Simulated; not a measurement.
**AlHCl2F: nudged elastic band**

The run: nudged elastic band of AlHCl2F, multiplicity 2. Method and program: UKS PBE-D4/def2-SVP.

One setting was made poor on purpose. It belongs to a series of runs on one base structure; here: band between the two ends. Figures and captions count atoms from 1; the log counts them from 0 in places.

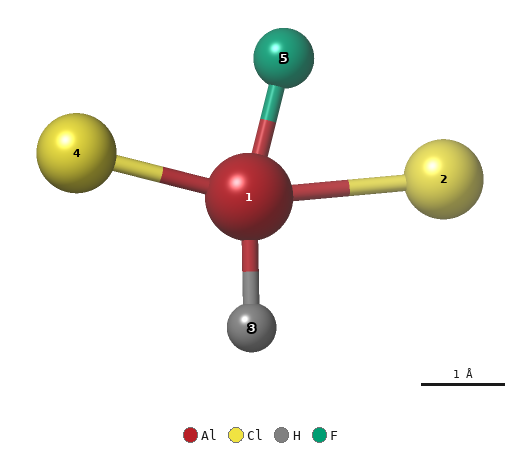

The structure as given in the input (ball-and-stick view, seen at a tilt; atoms are numbered from 1 in the order of the input). Sticks mark near contacts. Bond lengths as drawn: Al–Cl 2.18 to 2.40 Å, Al–F 1.74 Å and Al–H 1.58 Å.

**The input**
```yaml
crystal:
  periodic: [false, false, false]
  atoms:
    - { symbol: Al, position_ang: [-0.120731, 0.0, 0.749808] }
    - { symbol: Cl, position_ang: [1.577634, 0.0, 2.439626] }
    - { symbol: H, position_ang: [0.905467, 0.0, -0.452468] }
    - { symbol: Cl, position_ang: [-2.084949, 0.0, -0.192854] }
    - { symbol: F, position_ang: [-0.857621, 0.0, 2.320887] }
magnetization:
  spin_polarized: true
  initial_magnetization: 1
basis:
  gaussian: { orbitals: def2-SVP }
hamiltonian:
  xc: pbe
  dispersion: d4
neb:
  order_check: false
  images: 5
  f_tol: 0.05
  max_iterations: 60
  initial_path: linear
  final_atoms:
    - { symbol: Al, position_ang: [-0.16375154, 0.01567595, 1.25951672] }
    - { symbol: Cl, position_ang: [1.53076578, -0.98712783, 1.98951061] }
    - { symbol: H, position_ang: [0.34129737, 0.74526018, -0.30102296] }
    - { symbol: Cl, position_ang: [-1.32070236, -0.87865447, -0.3224719] }
    - { symbol: F, position_ang: [-0.96780925, 1.10484617, 2.23946653] }
```

Hardware: 2 threads of Arm Neoverse V2, 24 GiB of memory available, shared host.

Command:
```bash
dft run input.yaml --threads 2 --pin off --max-ram 3072MiB --backend cpu --events-out ev --progress --plain --runs-dir out
```

**Output**
```
Engine: dft, aarch64-unknown-linux-gnu
Functional definition: PBE
  parameter kappa = 0.804
  parameter beta = 0.06672455060314922
  exchange = pbe_x(kappa = kappa, mu = beta*pi^2/3)
  correlation = pbe_c(beta = beta)
789 factors; their error is unknown
mean field evaluation 1: about -34344.9366 eV, gradient 2.8e1 eV
mean field evaluation 2: about -34314.7518 eV, gradient 9.3e1 eV
mean field evaluation 4: about -34347.2562 eV, gradient 1.3e1 eV
mean field evaluation 8: about -34348.4346 eV, gradient 2.6e0 eV
mean field evaluation 16: about -34348.4533 eV, gradient 6.2e-4 eV
mean field evaluation 32: about -34348.0636 eV, gradient 2.8e0 eV
mean field evaluation 64: about -34347.1940 eV, gradient 4.7e0 eV
mean field evaluation 96: about -34346.7239 eV, gradient 1.3e1 eV
mean field -34348.45332926 eV, -1262.2823776326 hartree, gradient 1.8e-5 eV, S^2 0.751356; 11 other end points of the search recorded, 0 dependent functions left out
the calculation of the forces begins
reference -34348.45336344 eV, -1262.2823788884 hartree; 29, 28 occupied and 44, 45 virtual orbitals, 789 factors
789 factors; their error is unknown
mean field evaluation 128: about -34350.0014 eV, gradient 3.0e0 eV
mean field -34350.01325901 eV, -1262.3397039934 hartree, gradient 3.1e-5 eV, S^2 0.752827; 2 other end points of the search recorded, 0 dependent functions left out
[... from here on the field's lines of each further geometry are left out, up to the last ...]
NEB iter   1: max|band force component| = 2.698e0 eV/Å  barrier→ = 0.0713 eV  barrier← = 1.6369 eV  Δτ_max = 0.1956 Å  (1248 SCF iters)
NEB iter   2: max|band force component| = 1.262e0 eV/Å  barrier→ = 0.0000 eV  barrier← = 1.5656 eV  Δτ_max = 0.0799 Å  (256 SCF iters)
NEB iter   3: max|band force component| = 4.346e-1 eV/Å  barrier→ = -0.0490 eV  barrier← = 1.5166 eV  CI = image 1  Δτ_max = 0.1912 Å  (308 SCF iters)
NEB iter   4: max|band force component| = 4.591e-1 eV/Å  barrier→ = -0.1530 eV  barrier← = 1.4125 eV  CI = image 1  Δτ_max = 0.0827 Å  (207 SCF iters)
NEB iter   5: max|band force component| = 2.367e-1 eV/Å  barrier→ = -0.1223 eV  barrier← = 1.4433 eV  CI = image 1  Δτ_max = 0.0411 Å  (168 SCF iters)
NEB iter   6: max|band force component| = 2.257e-1 eV/Å  barrier→ = -0.1188 eV  barrier← = 1.4468 eV  CI = image 1  Δτ_max = 0.0206 Å  (168 SCF iters)
NEB iter   7: max|band force component| = 2.208e-1 eV/Å  barrier→ = -0.1118 eV  barrier← = 1.4537 eV  CI = image 1  Δτ_max = 0.0414 Å  (160 SCF iters)
NEB iter   8: max|band force component| = 1.960e-1 eV/Å  barrier→ = -0.0912 eV  barrier← = 1.4744 eV  CI = image 1  Δτ_max = 0.0834 Å  (157 SCF iters)
NEB iter   9: max|band force component| = 1.405e-1 eV/Å  barrier→ = -0.0432 eV  barrier← = 1.5224 eV  CI = image 1  Δτ_max = 0.0829 Å  (156 SCF iters)
NEB iter  10: max|band force component| = 9.279e-2 eV/Å  barrier→ = -0.0196 eV  barrier← = 1.5460 eV  CI = image 1  Δτ_max = 0.0824 Å  (172 SCF iters)
NEB iter  11: max|band force component| = 2.425e-1 eV/Å  barrier→ = -0.0091 eV  barrier← = 1.5565 eV  CI = image 1  Δτ_max = 0.0412 Å  (158 SCF iters)
NEB iter  12: max|band force component| = 9.186e-2 eV/Å  barrier→ = -0.0083 eV  barrier← = 1.5573 eV  CI = image 1  Δτ_max = 0.0815 Å  (152 SCF iters)
NEB iter  13: max|band force component| = 1.370e-1 eV/Å  barrier→ = -0.0103 eV  barrier← = 1.5553 eV  CI = image 1  Δτ_max = 0.0412 Å  (157 SCF iters)
NEB iter  14: max|band force component| = 1.265e-1 eV/Å  barrier→ = -0.0151 eV  barrier← = 1.5505 eV  CI = image 1  Δτ_max = 0.0412 Å  (145 SCF iters)
NEB iter  15: max|band force component| = 9.838e-2 eV/Å  barrier→ = -0.0078 eV  barrier← = 1.5578 eV  CI = image 1  Δτ_max = 0.0410 Å  (156 SCF iters)
NEB iter  16: max|band force component| = 1.840e-1 eV/Å  barrier→ = -0.0051 eV  barrier← = 1.5605 eV  CI = image 1  Δτ_max = 0.0206 Å  (148 SCF iters)
NEB iter  17: max|band force component| = 9.634e-2 eV/Å  barrier→ = -0.0104 eV  barrier← = 1.5552 eV  CI = image 1  Δτ_max = 0.0413 Å  (150 SCF iters)
NEB iter  18: max|band force component| = 7.610e-2 eV/Å  barrier→ = -0.0037 eV  barrier← = 1.5619 eV  CI = image 1  Δτ_max = 0.0412 Å  (156 SCF iters)
NEB iter  19: max|band force component| = 5.204e-2 eV/Å  barrier→ = -0.0047 eV  barrier← = 1.5609 eV  CI = image 1  Δτ_max = 0.0206 Å  (151 SCF iters)
NEB iter  20: max|band force component| = 9.162e-2 eV/Å  barrier→ = -0.0035 eV  barrier← = 1.5621 eV  CI = image 1  Δτ_max = 0.0103 Å  (145 SCF iters)
NEB iter  21: max|band force component| = 5.792e-2 eV/Å  barrier→ = -0.0028 eV  barrier← = 1.5628 eV  CI = image 1  Δτ_max = 0.0206 Å  (140 SCF iters)
NEB iter  22: max|band force component| = 6.712e-2 eV/Å  barrier→ = -0.0010 eV  barrier← = 1.5646 eV  CI = image 1  Δτ_max = 0.0103 Å  (142 SCF iters)
the calculation of the forces begins
reference -34349.93885289 eV, -1262.3369696190 hartree; 29, 28 occupied and 44, 45 virtual orbitals, 789 factors
789 factors; their error is unknown
mean field evaluation 1280: about -34346.2198 eV, gradient 1.2e1 eV
mean field -34348.45492511 eV, -1262.2824362787 hartree, gradient 1.4e-5 eV, S^2 0.751351; 7 other end points of the search recorded, 0 dependent functions left out
the calculation of the forces begins
reference -34348.45495923 eV, -1262.2824375327 hartree; 29, 28 occupied and 44, 45 virtual orbitals, 789 factors
NEB iter  23: max|band force component| = 4.381e-2 eV/Å  barrier→ = -0.0017 eV  barrier← = 1.5639 eV  CI = image 1  Δτ_max = 0.0000 Å  (468 SCF iters)
```

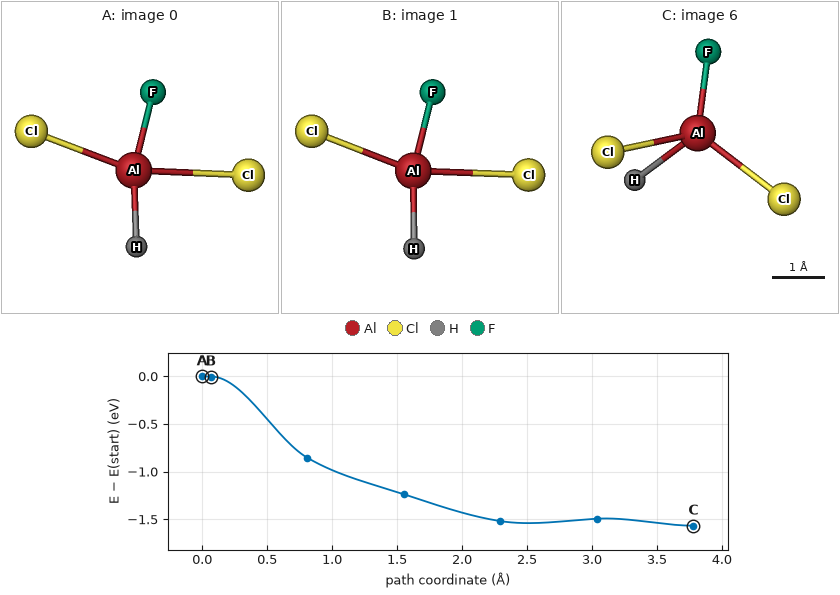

Images of the last band (counted from 0; ball-and-stick, seen at a tilt) above the energy along the path; the line is a cubic interpolation that uses the forces. No image lies above both ends; the end is 1.566 eV below the start. The path is 3.78 Å long. The band converged in 23 iterations.

```
Total energy: -34348.56801137 eV, -1262.2865921221 hartree
Atom 0 at    -0.117982     0.000683     0.752378 Å, force     0.021711     0.037165    -0.001294 eV/Å
Atom 1 at     1.571433    -0.040019     2.443121 Å, force    -0.000631    -0.035240     0.008040 eV/Å
Atom 2 at     0.910510     0.082037    -0.446659 Å, force    -0.013994     0.008755     0.006061 eV/Å
Atom 3 at    -2.076530    -0.036860    -0.201814 Å, force    -0.010599    -0.034565    -0.001579 eV/Å
Atom 4 at    -0.867631    -0.005842     2.317973 Å, force     0.003513     0.023885    -0.011228 eV/Å
Dipole moment:     0.203473    -0.006343    -0.082528 e Å
this run last wrote the band of iteration 23 to [file]
```

**The last band as extended XYZ (Å, eV, eV/Å)**
```
5
Properties=species:S:1:pos:R:3:forces:R:3 image=0 energy=-34348.56632
Al   -0.1207    0.0000    0.7498    0.0065   0.0000  -0.0012
Cl    1.5776    0.0000    2.4396    0.0016   0.0000   0.0009
H     0.9055    0.0000   -0.4525   -0.0035   0.0000  -0.0015
Cl   -2.0849    0.0000   -0.1929    0.0014   0.0000   0.0020
F    -0.8576    0.0000    2.3209   -0.0060   0.0000  -0.0001
5
Properties=species:S:1:pos:R:3:forces:R:3 image=1 energy=-34348.56798
Al   -0.1180    0.0007    0.7524    0.0217   0.0372  -0.0013
Cl    1.5714   -0.0400    2.4431   -0.0006  -0.0352   0.0080
H     0.9105    0.0820   -0.4467   -0.0140   0.0088   0.0061
Cl   -2.0765   -0.0369   -0.2018   -0.0106  -0.0346  -0.0016
F    -0.8676   -0.0058    2.3180    0.0035   0.0239  -0.0112
5
Properties=species:S:1:pos:R:3:forces:R:3 image=2 energy=-34349.42057
Al   -0.2347    0.0022    1.0806   -0.1723   0.0166   0.4609
Cl    1.7078   -0.1056    2.0356    0.2090  -0.0759  -0.5841
H     0.8576    0.0037   -0.3350   -0.0855   0.0316   0.1517
Cl   -1.7872   -0.0478   -0.3999    0.4011  -0.0656  -0.2651
F    -1.1237    0.1474    2.4837   -0.3524   0.0933   0.2366
5
Properties=species:S:1:pos:R:3:forces:R:3 image=3 energy=-34349.80227
Al   -0.2861    0.0058    1.1879   -0.0339  -0.0047   0.0678
Cl    1.6819   -0.4888    1.8679   -0.0092  -0.2160  -0.1132
H     0.7972    0.2717   -0.2477   -0.0378   0.2382   0.0497
Cl   -1.6163   -0.3607   -0.4374    0.1055  -0.2039  -0.0207
F    -1.1569    0.5721    2.4943   -0.0246   0.1864   0.0163
5
Properties=species:S:1:pos:R:3:forces:R:3 image=4 energy=-34350.08394
Al   -0.3095    0.0012    1.1972   -0.0060  -0.0063   0.0020
Cl    1.5677   -0.8434    1.7594   -0.0296  -0.0941  -0.0360
H     0.7642    0.6364   -0.0925   -0.0113   0.1258   0.0496
Cl   -1.5379   -0.6984   -0.3811    0.0228  -0.0974   0.0148
F    -1.0647    0.9043    2.3820    0.0242   0.0720  -0.0305
5
Properties=species:S:1:pos:R:3:forces:R:3 image=5 energy=-34350.05857
Al   -0.3028   -0.0736    1.1474   -0.0263   0.0166   0.0017
Cl    1.4532   -1.1221    1.7108    0.0394   0.1065  -0.0041
H     0.7293    1.0652    0.1262    0.0625  -0.1397  -0.0408
Cl   -1.5562   -0.9900   -0.2759   -0.0219   0.0722  -0.0163
F    -0.9038    1.1205    2.1565   -0.0538  -0.0555   0.0595
5
Properties=species:S:1:pos:R:3:forces:R:3 image=6 energy=-34350.13190
Al   -0.1675   -0.0026    1.2593    0.0010   0.0043   0.0176
Cl    1.4691   -1.1308    1.9365    0.0114  -0.0026   0.0058
H     0.3939    0.8125   -0.2384   -0.0090  -0.0022   0.0072
Cl   -1.3380   -0.7286   -0.3972   -0.0110  -0.0042  -0.0260
F    -0.9377    1.0495    2.3048    0.0076   0.0047  -0.0045
```

**Key numbers**

| quantity | value |
| --- | --- |
| outcome | converged |
| highest image above the start | −0.002 eV |
| highest image above the end | 1.564 eV |
| wall time | 3.5 min (CPU time 6.8 min) |
| peak memory | 0.17 GiB |

**Notes**

A deliberately poor setting: straight start. Whether the highest image is a saddle point, and of what order, was not checked.
